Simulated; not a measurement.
Run report: ZrHS2, geometry relaxation (part 1 of 4)

ZrHS2 (slab, 4 atoms in the cell), computed with DFT PBE+D3(BJ), scalar-relativistic, plane waves, PAW, PAW set soft_1, spin-polarised.

The input holds or restrains some coordinates. Forces given for the steps count only the free coordinates. Figures and captions count atoms from 1; the log counts them from 0 in places.

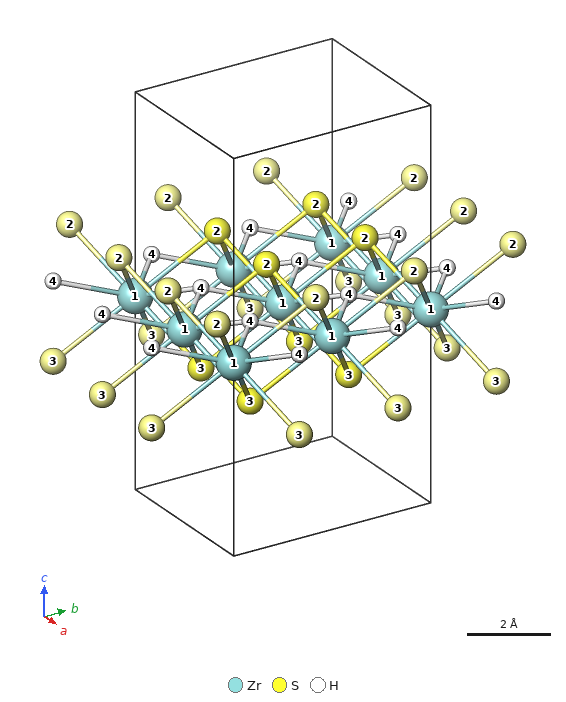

Fig. 1: The structure as given in the input (ball-and-stick view of the 2 × 2 repeat of the cell, with the vacuum cut short, seen slightly off an axis; neighbours outside the cell are drawn fainter; atoms are numbered from 1 in the order of the input). An atom can appear more than once, as a periodic image.

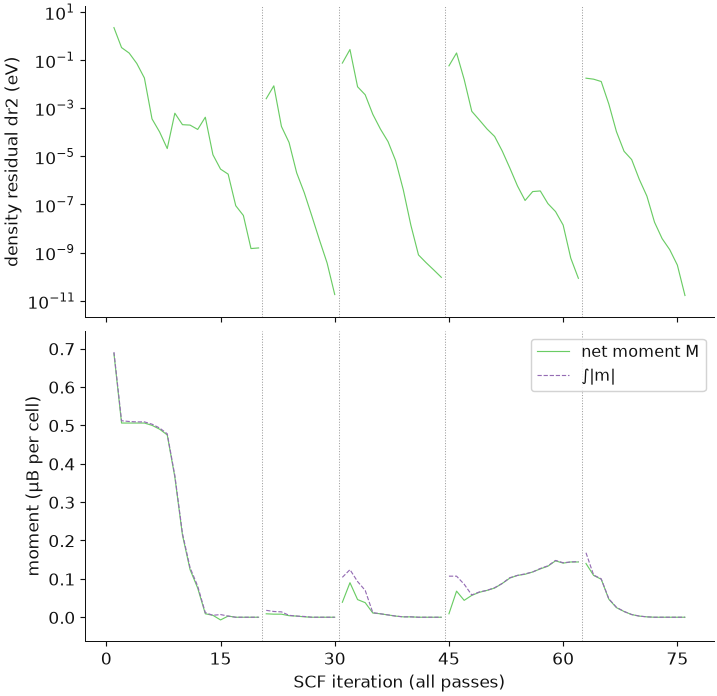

Fig. 2: Convergence of the self-consistent field: density residual dr2 and magnetic moment against the SCF iteration. The dotted lines part the SCF passes of the relaxation: geometry steps, rejected trials and re-solves on a re-selected basis. The 5 passes take 10 to 20 iterations each, 76 in all. The net moment goes from 0.7 to 0.0 μB per cell, and ∫|m| falls to zero.

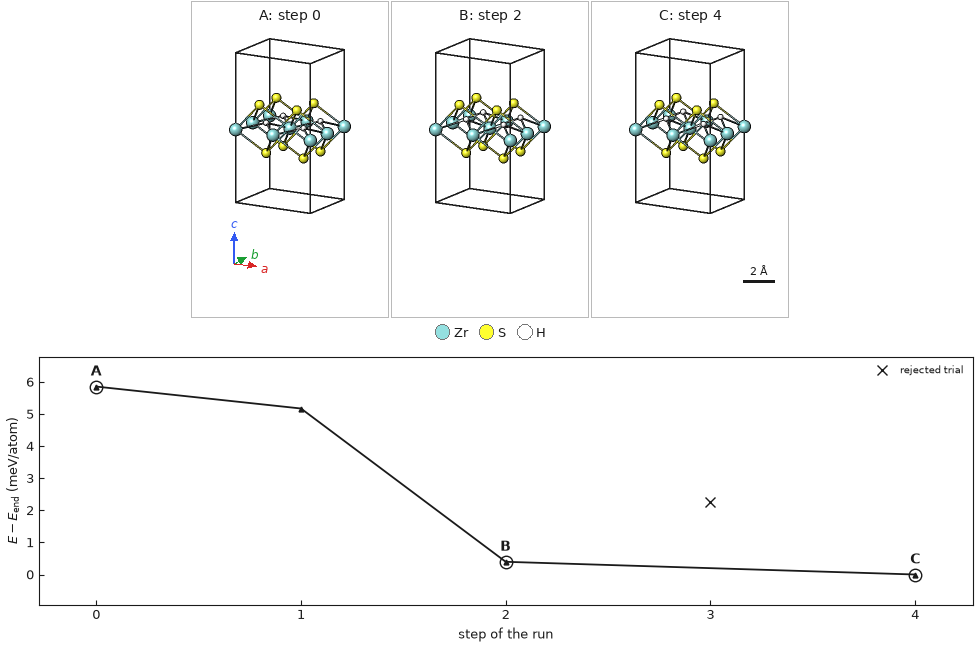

Fig. 3: Frames of the restrained relaxation (ball-and-stick view of the 2 × 2 repeat of the cell, with the vacuum cut short, seen slightly off an axis) above the curves, on which the letters mark them (the first geometry is step 0 here and step 1 in the log).

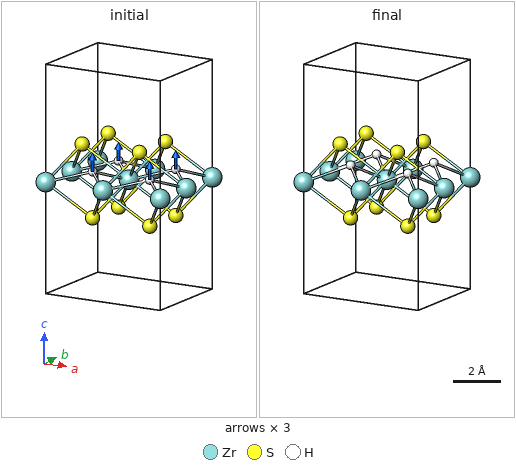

Fig. 4: Before (left) and after (right) the restrained relaxation, at one scale (ball-and-stick view of the 2 × 2 repeat of the cell, with the vacuum cut short, seen slightly off an axis). The blue arrows give the displacements, magnified 3 times. After 4 geometry steps the energy has fallen by 5.9 meV per atom. The largest force component goes from 0.084 to 0.0098 eV/Å. The line search rejected the trial step at point 3 (counted from 0) and went back. The atom that moves furthest is H4 (0.28 Å). S and Zr stay in place. The lattice vectors keep their values. Among the contacts that change: Zr1–H4 2.175 → 2.261 Å. Among the angles that change: Zr1–H4–Zr1 114.0° → 107.6°. (Atoms are counted from 1 in the order of the input.)

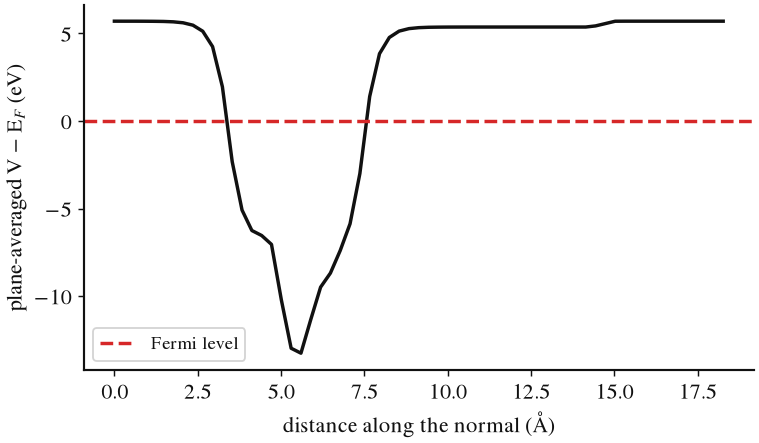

Fig. 5: Plane average of the electrostatic potential energy of an electron across the cell, from the Fermi level. The vacuum level lies 5.37 eV above the Fermi level on the upper side and 5.70 eV on the lower.

These pictures come from the run below.

## Input
```yaml
crystal:
  lattice:
    - [3.6492442636, 0.0, 0.0]
    - [-1.8246221318, 3.1603382369, 0.0]
    - [0.0, 0.0, 18.4173085211]
  atoms:
    - { symbol: Zr, position: [0.0, 0.0, 0.2963871868] }
    - { symbol: S, position: [0.3333333333, 0.6666666667, 0.3755873728] }
    - { symbol: S, position: [0.6666666667, 0.3333333333, 0.2171870008] }
    - { symbol: H, position: [0.6666666667, 1.3333333333, 0.325816125], spin: 1.0 }
basis:
  ecutwfc: 420
kpoints:
  mp_grid: { grid: [9, 9, 1] }
hamiltonian:
  xc: pbe
  pseudopotentials: { kind: paw, paw: { folder: soft_1 } }
  dispersion: d3bj
scf:
  occupations: { method: gaussian, width: 0.05 }
output:
  forces: true
  eigenvalues: true
  populations: true
magnetization:
  spin_polarized: true
relax:
  adjacent_minimum: "off"
  f_tol: 0.025
  max_steps: 16
  constraints: [{ sites: [0, 1, 2] }, { sites: [3], fix: xy }]
efield:
  axis: 3
  dipole_correction: true
  ramp_width: 0.04
```

Run as:
```bash
dft run input.yaml --threads 1 --pin off --max-ram 3072MiB --backend cpu --events-out ev --progress --plain --runs-dir out
```

## The program's output
```
Engine: dft, x86_64-unknown-linux-gnu
Pseudopotentials: kind: paw
Pseudopotential: Zr, paw, valence charge 12, recommended cutoff 420 eV (normal), [file]
Pseudopotential: S, paw, valence charge 6, recommended cutoff 420 eV (normal), [file]
Pseudopotential: H, paw, valence charge 1, recommended cutoff 420 eV (normal), [file]
Functional definition: PBE
  parameter kappa = 0.804
  parameter beta = 0.06672455060314922
  exchange = pbe_x(kappa = kappa, mu = beta*pi^2/3)
  correlation = pbe_c(beta = beta)
Crystal: 4 atoms, lattice volume = 212.404 Å³
Basis set: ecut = 420 eV, 4105 PW (Γ), exchange–correlation on 50×50×250 points (8 copies of the dense FFT grid, shifted against one another)
Bands: 17, of which v1, the nominal top of the filled ones, is band 13 counted from 1 (12 counted from 0)
Symmetry: 6 space group operations
k-points: 12 of 81 (time reversal used)
Non-local potential: Zr, projectors of the file, l = 0: 3, l = 1: 2, l = 2: 2, l = 3: 1
Non-local potential: S, projectors of the file, l = 0: 2, l = 1: 2, l = 2: 1
Non-local potential: H, projectors of the file, l = 0: 2, l = 1: 1
PAW form: soft (Blöchl's): semilocal exchange-correlation on the pseudo side does not see the compensation charge
PAW one-centre angular grid: Zr, 590 points (default); XC on 64 Gauss nodes
PAW one-centre angular grid: S, 110 points (default); XC on 64 Gauss nodes
PAW one-centre angular grid: H, 110 points (default); XC on 64 Gauss nodes
Initial density: superposition of atomic densities (neutral atoms: chi_scale 0, normalization atom)
Starting moments: Σ|m| = 1 μB on 1 of 4 sites
Initial wavefunctions: pseudopotential atomic-orbital guess
Functional: x = pbe(κ = 0.804, μ = 0.2195149727645171), c = pbe(β = 0.06672455060314922)
```

Run time: the PBE+D3(BJ) relaxation behind this (4 atoms in its input) took 57 s on one thread of Intel Xeon 6975P-C (Granite Rapids), with a peak memory of 0.48 GiB. The host was shared, and the program was a development build.
